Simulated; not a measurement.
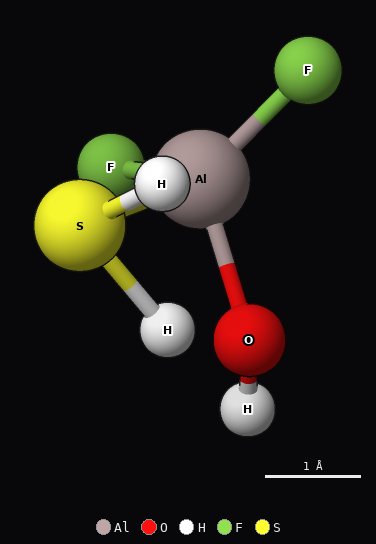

Fig. 1: The starting structure (ball-and-stick view, seen at an oblique angle). Sticks mark near contacts.

Run report: AlH$_{3}$SOF$_{2}$, molecular dynamics (part 1 of 3)

The run: molecular dynamics of AlH$_{3}$SOF$_{2}$. Method and program: RHF/6-31G*.

It belongs to a series of runs on one base structure; here: dynamics from the highest image of the converged band.

**The input**
```yaml
crystal:
  periodic: [false, false, false]
  atoms:
    - { symbol: Al, position_ang: [0.118445, 0.300457, 0.189741] }
    - { symbol: O, position_ang: [-0.297923, -0.096931, 1.897237] }
    - { symbol: H, position_ang: [-0.980065, -0.688582, 2.191765] }
    - { symbol: F, position_ang: [1.675523, 0.034736, -0.230991] }
    - { symbol: F, position_ang: [-1.074375, -0.102273, -0.855963] }
    - { symbol: S, position_ang: [-0.177589, 2.491202, 1.106091] }
    - { symbol: H, position_ang: [1.080145, 2.721907, 1.465826] }
    - { symbol: H, position_ang: [-0.412062, 1.211586, 1.997194] }
basis:
  gaussian: { orbitals: "6-31G*" }
hamiltonian:
  xc: hf
md:
  timestep: 0.5
  n_steps: 200
  ensemble: nve
  temperature: 300.0
  initial_velocities: maxwell_boltzmann
  seed: 7670
```

Run on 1 thread of Arm Neoverse V1, 24 GiB of memory available, shared host.

Launch command:
```bash
dft run input.yaml --threads 1 --pin off --max-ram 2048MiB --backend cpu --events-out ev --progress --plain --runs-dir out
```

**Log**
```
Engine: dft, aarch64-unknown-linux-gnu
Functional definition: HF
  exchange = exact_x
  correlation = 0
850 factors; integrals over basis functions are off by at most 6.5e-4 eV
mean field evaluation 1: about -24896.7264 eV, gradient 4.7e1 eV
mean field evaluation 2: about -24896.7814 eV, gradient 4.7e1 eV
mean field evaluation 4: about -24900.7906 eV, gradient 2.4e0 eV
mean field evaluation 8: about -24900.8187 eV, gradient 2.6e-1 eV
mean field -24900.81893979 eV, -915.0882176560 hartree, gradient 2.3e-5 eV, S^2 0.000000; 0 other end points of the search recorded, 0 dependent functions left out
the calculation of the forces begins
reference -24900.81893979 eV, -915.0882176560 hartree; 29, 29 occupied and 60, 60 virtual orbitals, 850 factors
md step     0: t =     0.00 fs  T =   300.0 K  F+E_penalty+E_count = -24900.81893979 eV  E_kin = 0.232668 eV  conserved = -24900.58627179 eV  (34 SCF iters)
these checks for a lower state are left out or cut short: starts, cluster_reference, orbital_swaps, neighbouring_geometries, increment
850 factors; integrals over basis functions are off by at most 6.5e-4 eV
mean field evaluation 16: about -24900.8157 eV, gradient 2.6e-3 eV
mean field -24900.81572752 eV, -915.0880996073 hartree, gradient 2.5e-5 eV, S^2 0.000000; 0 other end points of the search recorded, 0 dependent functions left out
the calculation of the forces begins
reference -24900.81572752 eV, -915.0880996073 hartree; 29, 29 occupied and 60, 60 virtual orbitals, 850 factors
md step     1: t =     0.50 fs  T =   295.9 K  F+E_penalty+E_count = -24900.81572752 eV  E_kin = 0.229525 eV  conserved = -24900.58620248 eV  (26 SCF iters)
[... from here on the SCF iterations and repeated set-up lines of each step are left out, up to the last step ...]
md step     2: t =     1.00 fs  T =   284.9 K  F+E_penalty+E_count = -24900.80700733 eV  E_kin = 0.220943 eV  conserved = -24900.58606441 eV  (26 SCF iters)
md step     3: t =     1.50 fs  T =   269.4 K  F+E_penalty+E_count = -24900.79484455 eV  E_kin = 0.208932 eV  conserved = -24900.58591288 eV  (26 SCF iters)
md step     4: t =     2.00 fs  T =   252.4 K  F+E_penalty+E_count = -24900.78154324 eV  E_kin = 0.195741 eV  conserved = -24900.58580228 eV  (26 SCF iters)
md step     5: t =     2.50 fs  T =   236.0 K  F+E_penalty+E_count = -24900.76882552 eV  E_kin = 0.183070 eV  conserved = -24900.58575506 eV  (26 SCF iters)
md step     6: t =     3.00 fs  T =   221.4 K  F+E_penalty+E_count = -24900.75748746 eV  E_kin = 0.171733 eV  conserved = -24900.58575399 eV  (26 SCF iters)
md step     7: t =     3.50 fs  T =   208.7 K  F+E_penalty+E_count = -24900.74764623 eV  E_kin = 0.161885 eV  conserved = -24900.58576136 eV  (27 SCF iters)
md step     8: t =     4.00 fs  T =   198.0 K  F+E_penalty+E_count = -24900.73929459 eV  E_kin = 0.153547 eV  conserved = -24900.58574779 eV  (27 SCF iters)
md step     9: t =     4.50 fs  T =   189.6 K  F+E_penalty+E_count = -24900.73274511 eV  E_kin = 0.147038 eV  conserved = -24900.58570741 eV  (26 SCF iters)
md step    10: t =     5.00 fs  T =   184.5 K  F+E_penalty+E_count = -24900.72872499 eV  E_kin = 0.143070 eV  conserved = -24900.58565472 eV  (26 SCF iters)
md step    11: t =     5.50 fs  T =   183.8 K  F+E_penalty+E_count = -24900.72814811 eV  E_kin = 0.142535 eV  conserved = -24900.58561312 eV  (26 SCF iters)
md step    12: t =     6.00 fs  T =   188.4 K  F+E_penalty+E_count = -24900.73174595 eV  E_kin = 0.146144 eV  conserved = -24900.58560150 eV  (33 SCF iters)
md step    13: t =     6.50 fs  T =   198.8 K  F+E_penalty+E_count = -24900.73976869 eV  E_kin = 0.154143 eV  conserved = -24900.58562528 eV  (33 SCF iters)
md step    14: t =     7.00 fs  T =   214.3 K  F+E_penalty+E_count = -24900.75190581 eV  E_kin = 0.166234 eV  conserved = -24900.58567178 eV  (33 SCF iters)
md step    15: t =     7.50 fs  T =   234.4 K  F+E_penalty+E_count = -24900.76748247 eV  E_kin = 0.181767 eV  conserved = -24900.58571562 eV  (33 SCF iters)
md step    16: t =     8.00 fs  T =   258.0 K  F+E_penalty+E_count = -24900.78585392 eV  E_kin = 0.200123 eV  conserved = -24900.58573107 eV  (33 SCF iters)
md step    17: t =     8.50 fs  T =   285.1 K  F+E_penalty+E_count = -24900.80679388 eV  E_kin = 0.221084 eV  conserved = -24900.58571025 eV  (33 SCF iters)
md step    18: t =     9.00 fs  T =   315.8 K  F+E_penalty+E_count = -24900.83060310 eV  E_kin = 0.244928 eV  conserved = -24900.58567491 eV  (33 SCF iters)
md step    19: t =     9.50 fs  T =   350.8 K  F+E_penalty+E_count = -24900.85777275 eV  E_kin = 0.272105 eV  conserved = -24900.58566784 eV  (33 SCF iters)
md step    20: t =    10.00 fs  T =   390.2 K  F+E_penalty+E_count = -24900.88834029 eV  E_kin = 0.302615 eV  conserved = -24900.58572524 eV  (32 SCF iters)
md step    21: t =    10.50 fs  T =   432.6 K  F+E_penalty+E_count = -24900.92136890 eV  E_kin = 0.335524 eV  conserved = -24900.58584506 eV  (34 SCF iters)
md step    22: t =    11.00 fs  T =   475.8 K  F+E_penalty+E_count = -24900.95499287 eV  E_kin = 0.369008 eV  conserved = -24900.58598488 eV  (36 SCF iters)
md step    23: t =    11.50 fs  T =   517.0 K  F+E_penalty+E_count = -24900.98707525 eV  E_kin = 0.400988 eV  conserved = -24900.58608754 eV  (33 SCF iters)
md step    24: t =    12.00 fs  T =   554.4 K  F+E_penalty+E_count = -24901.01608677 eV  E_kin = 0.429972 eV  conserved = -24900.58611516 eV  (33 SCF iters)
md step    25: t =    12.50 fs  T =   587.5 K  F+E_penalty+E_count = -24901.04168610 eV  E_kin = 0.455618 eV  conserved = -24900.58606796 eV  (33 SCF iters)
md step    26: t =    13.00 fs  T =   617.3 K  F+E_penalty+E_count = -24901.06471886 eV  E_kin = 0.478740 eV  conserved = -24900.58597869 eV  (32 SCF iters)
md step    27: t =    13.50 fs  T =   645.7 K  F+E_penalty+E_count = -24901.08670649 eV  E_kin = 0.500813 eV  conserved = -24900.58589365 eV  (32 SCF iters)
md step    28: t =    14.00 fs  T =   674.7 K  F+E_penalty+E_count = -24901.10911337 eV  E_kin = 0.523262 eV  conserved = -24900.58585149 eV  (33 SCF iters)
md step    29: t =    14.50 fs  T =   705.1 K  F+E_penalty+E_count = -24901.13272520 eV  E_kin = 0.546856 eV  conserved = -24900.58586940 eV  (33 SCF iters)
md step    30: t =    15.00 fs  T =   736.8 K  F+E_penalty+E_count = -24901.15738107 eV  E_kin = 0.571446 eV  conserved = -24900.58593472 eV  (33 SCF iters)
md step    31: t =    15.50 fs  T =   768.7 K  F+E_penalty+E_count = -24901.18216214 eV  E_kin = 0.596150 eV  conserved = -24900.58601203 eV  (33 SCF iters)
md step    32: t =    16.00 fs  T =   799.3 K  F+E_penalty+E_count = -24901.20593354 eV  E_kin = 0.619872 eV  conserved = -24900.58606118 eV  (33 SCF iters)
md step    33: t =    16.50 fs  T =   827.7 K  F+E_penalty+E_count = -24901.22795686 eV  E_kin = 0.641896 eV  conserved = -24900.58606098 eV  (33 SCF iters)
md step    34: t =    17.00 fs  T =   853.8 K  F+E_penalty+E_count = -24901.24821103 eV  E_kin = 0.662187 eV  conserved = -24900.58602424 eV  (33 SCF iters)
md step    35: t =    17.50 fs  T =   878.3 K  F+E_penalty+E_count = -24901.26719557 eV  E_kin = 0.681204 eV  conserved = -24900.58599168 eV  (33 SCF iters)
md step    36: t =    18.00 fs  T =   901.7 K  F+E_penalty+E_count = -24901.28532708 eV  E_kin = 0.699324 eV  conserved = -24900.58600270 eV  (33 SCF iters)
md step    37: t =    18.50 fs  T =   923.6 K  F+E_penalty+E_count = -24901.30236818 eV  E_kin = 0.716306 eV  conserved = -24900.58606262 eV  (33 SCF iters)
md step    38: t =    19.00 fs  T =   942.8 K  F+E_penalty+E_count = -24901.31734607 eV  E_kin = 0.731206 eV  conserved = -24900.58613962 eV  (33 SCF iters)
md step    39: t =    19.50 fs  T =   957.8 K  F+E_penalty+E_count = -24901.32902877 eV  E_kin = 0.742840 eV  conserved = -24900.58618862 eV  (33 SCF iters)
md step    40: t =    20.00 fs  T =   967.6 K  F+E_penalty+E_count = -24901.33660291 eV  E_kin = 0.750420 eV  conserved = -24900.58618333 eV  (33 SCF iters)
md step    41: t =    20.50 fs  T =   972.1 K  F+E_penalty+E_count = -24901.34007806 eV  E_kin = 0.753948 eV  conserved = -24900.58613039 eV  (33 SCF iters)
md step    42: t =    21.00 fs  T =   972.4 K  F+E_penalty+E_count = -24901.34019185 eV  E_kin = 0.754130 eV  conserved = -24900.58606229 eV  (33 SCF iters)
md step    43: t =    21.50 fs  T =   969.5 K  F+E_penalty+E_count = -24901.33792218 eV  E_kin = 0.751905 eV  conserved = -24900.58601709 eV  (33 SCF iters)
md step    44: t =    22.00 fs  T =   964.3 K  F+E_penalty+E_count = -24901.33390753 eV  E_kin = 0.747888 eV  conserved = -24900.58601916 eV  (34 SCF iters)
md step    45: t =    22.50 fs  T =   956.7 K  F+E_penalty+E_count = -24901.32807389 eV  E_kin = 0.742006 eV  conserved = -24900.58606803 eV  (33 SCF iters)
md step    46: t =    23.00 fs  T =   945.8 K  F+E_penalty+E_count = -24901.31964784 eV  E_kin = 0.733511 eV  conserved = -24900.58613684 eV  (33 SCF iters)
md step    47: t =    23.50 fs  T =   930.2 K  F+E_penalty+E_count = -24901.30757194 eV  E_kin = 0.721388 eV  conserved = -24900.58618361 eV  (33 SCF iters)
md step    48: t =    24.00 fs  T =   909.0 K  F+E_penalty+E_count = -24901.29115546 eV  E_kin = 0.704985 eV  conserved = -24900.58616998 eV  (33 SCF iters)
md step    49: t =    24.50 fs  T =   882.7 K  F+E_penalty+E_count = -24901.27065696 eV  E_kin = 0.684573 eV  conserved = -24900.58608393 eV  (33 SCF iters)
md step    50: t =    25.00 fs  T =   852.9 K  F+E_penalty+E_count = -24901.24745517 eV  E_kin = 0.661503 eV  conserved = -24900.58595215 eV  (33 SCF iters)
md step    51: t =    25.50 fs  T =   822.4 K  F+E_penalty+E_count = -24901.22362851 eV  E_kin = 0.637798 eV  conserved = -24900.58583063 eV  (33 SCF iters)
md step    52: t =    26.00 fs  T =   793.4 K  F+E_penalty+E_count = -24901.20110388 eV  E_kin = 0.615332 eV  conserved = -24900.58577187 eV  (33 SCF iters)
md step    53: t =    26.50 fs  T =   767.3 K  F+E_penalty+E_count = -24901.18086618 eV  E_kin = 0.595076 eV  conserved = -24900.58578981 eV  (33 SCF iters)
md step    54: t =    27.00 fs  T =   743.8 K  F+E_penalty+E_count = -24901.16273833 eV  E_kin = 0.576886 eV  conserved = -24900.58585265 eV  (33 SCF iters)
md step    55: t =    27.50 fs  T =   722.0 K  F+E_penalty+E_count = -24901.14585341 eV  E_kin = 0.559947 eV  conserved = -24900.58590608 eV  (33 SCF iters)
md step    56: t =    28.00 fs  T =   700.9 K  F+E_penalty+E_count = -24901.12946832 eV  E_kin = 0.543559 eV  conserved = -24900.58590902 eV  (27 SCF iters)
md step    57: t =    28.50 fs  T =   680.5 K  F+E_penalty+E_count = -24901.11358717 eV  E_kin = 0.527732 eV  conserved = -24900.58585483 eV  (26 SCF iters)
md step    58: t =    29.00 fs  T =   661.9 K  F+E_penalty+E_count = -24901.09907473 eV  E_kin = 0.513308 eV  conserved = -24900.58576698 eV  (26 SCF iters)
md step    59: t =    29.50 fs  T =   646.8 K  F+E_penalty+E_count = -24901.08730220 eV  E_kin = 0.501620 eV  conserved = -24900.58568196 eV  (25 SCF iters)
md step    60: t =    30.00 fs  T =   636.9 K  F+E_penalty+E_count = -24901.07958915 eV  E_kin = 0.493959 eV  conserved = -24900.58562972 eV  (25 SCF iters)
md step    61: t =    30.50 fs  T =   633.2 K  F+E_penalty+E_count = -24901.07673665 eV  E_kin = 0.491115 eV  conserved = -24900.58562176 eV  (25 SCF iters)
md step    62: t =    31.00 fs  T =   635.9 K  F+E_penalty+E_count = -24901.07884164 eV  E_kin = 0.493192 eV  conserved = -24900.58564921 eV  (25 SCF iters)
md step    63: t =    31.50 fs  T =   644.4 K  F+E_penalty+E_count = -24901.08543776 eV  E_kin = 0.499750 eV  conserved = -24900.58568815 eV  (25 SCF iters)
md step    64: t =    32.00 fs  T =   657.8 K  F+E_penalty+E_count = -24901.09587326 eV  E_kin = 0.510161 eV  conserved = -24900.58571207 eV  (25 SCF iters)
md step    65: t =    32.50 fs  T =   675.7 K  F+E_penalty+E_count = -24901.10972176 eV  E_kin = 0.524013 eV  conserved = -24900.58570885 eV  (25 SCF iters)
md step    66: t =    33.00 fs  T =   697.9 K  F+E_penalty+E_count = -24901.12696762 eV  E_kin = 0.541276 eV  conserved = -24900.58569189 eV  (26 SCF iters)
md step    67: t =    33.50 fs  T =   724.8 K  F+E_penalty+E_count = -24901.14779904 eV  E_kin = 0.562103 eV  conserved = -24900.58569603 eV  (25 SCF iters)
md step    68: t =    34.00 fs  T =   756.0 K  F+E_penalty+E_count = -24901.17208891 eV  E_kin = 0.586337 eV  conserved = -24900.58575209 eV  (35 SCF iters)
md step    69: t =    34.50 fs  T =   790.5 K  F+E_penalty+E_count = -24901.19893573 eV  E_kin = 0.613076 eV  conserved = -24900.58585997 eV  (25 SCF iters)
md step    70: t =    35.00 fs  T =   826.1 K  F+E_penalty+E_count = -24901.22667447 eV  E_kin = 0.640693 eV  conserved = -24900.58598156 eV  (25 SCF iters)
md step    71: t =    35.50 fs  T =   860.5 K  F+E_penalty+E_count = -24901.25345036 eV  E_kin = 0.667386 eV  conserved = -24900.58606470 eV  (25 SCF iters)
md step    72: t =    36.00 fs  T =   892.2 K  F+E_penalty+E_count = -24901.27799808 eV  E_kin = 0.691919 eV  conserved = -24900.58607940 eV  (25 SCF iters)
md step    73: t =    36.50 fs  T =   920.7 K  F+E_penalty+E_count = -24901.30009894 eV  E_kin = 0.714064 eV  conserved = -24900.58603456 eV  (25 SCF iters)
md step    74: t =    37.00 fs  T =   947.0 K  F+E_penalty+E_count = -24901.32044555 eV  E_kin = 0.734475 eV  conserved = -24900.58597026 eV  (25 SCF iters)
md step    75: t =    37.50 fs  T =   972.3 K  F+E_penalty+E_count = -24901.34003773 eV  E_kin = 0.754107 eV  conserved = -24900.58593038 eV  (25 SCF iters)
md step    76: t =    38.00 fs  T =   997.4 K  F+E_penalty+E_count = -24901.35949100 eV  E_kin = 0.773548 eV  conserved = -24900.58594282 eV  (25 SCF iters)
md step    77: t =    38.50 fs  T =  1022.0 K  F+E_penalty+E_count = -24901.37859686 eV  E_kin = 0.792589 eV  conserved = -24900.58600762 eV  (26 SCF iters)
md step    78: t =    39.00 fs  T =  1044.7 K  F+E_penalty+E_count = -24901.39631053 eV  E_kin = 0.810211 eV  conserved = -24900.58609988 eV  (25 SCF iters)
md step    79: t =    39.50 fs  T =  1063.7 K  F+E_penalty+E_count = -24901.41113946 eV  E_kin = 0.824960 eV  conserved = -24900.58617965 eV  (25 SCF iters)
md step    80: t =    40.00 fs  T =  1077.4 K  F+E_penalty+E_count = -24901.42177209 eV  E_kin = 0.835564 eV  conserved = -24900.58620770 eV  (25 SCF iters)
md step    81: t =    40.50 fs  T =  1085.1 K  F+E_penalty+E_count = -24901.42769292 eV  E_kin = 0.841529 eV  conserved = -24900.58616397 eV  (25 SCF iters)
md step    82: t =    41.00 fs  T =  1087.5 K  F+E_penalty+E_count = -24901.42949282 eV  E_kin = 0.843431 eV  conserved = -24900.58606221 eV  (26 SCF iters)
md step    83: t =    41.50 fs  T =  1086.6 K  F+E_penalty+E_count = -24901.42866117 eV  E_kin = 0.842714 eV  conserved = -24900.58594706 eV  (25 SCF iters)
md step    84: t =    42.00 fs  T =  1084.4 K  F+E_penalty+E_count = -24901.42690651 eV  E_kin = 0.841037 eV  conserved = -24900.58586988 eV  (25 SCF iters)
md step    85: t =    42.50 fs  T =  1082.5 K  F+E_penalty+E_count = -24901.42537712 eV  E_kin = 0.839521 eV  conserved = -24900.58585636 eV  (25 SCF iters)
md step    86: t =    43.00 fs  T =  1081.0 K  F+E_penalty+E_count = -24901.42427143 eV  E_kin = 0.838380 eV  conserved = -24900.58589140 eV  (25 SCF iters)
md step    87: t =    43.50 fs  T =  1079.4 K  F+E_penalty+E_count = -24901.42305758 eV  E_kin = 0.837122 eV  conserved = -24900.58593523 eV  (25 SCF iters)
md step    88: t =    44.00 fs  T =  1076.8 K  F+E_penalty+E_count = -24901.42106614 eV  E_kin = 0.835111 eV  conserved = -24900.58595502 eV  (25 SCF iters)
md step    89: t =    44.50 fs  T =  1072.8 K  F+E_penalty+E_count = -24901.41799328 eV  E_kin = 0.832050 eV  conserved = -24900.58594355 eV  (25 SCF iters)
md step    90: t =    45.00 fs  T =  1067.8 K  F+E_penalty+E_count = -24901.41402286 eV  E_kin = 0.828107 eV  conserved = -24900.58591614 eV  (25 SCF iters)
```

Cost: the run behind this (8 atoms in its input) took 5.6 min (wall time) on one thread of Arm Neoverse V1. The machine was shared with other jobs. The program was a development build.
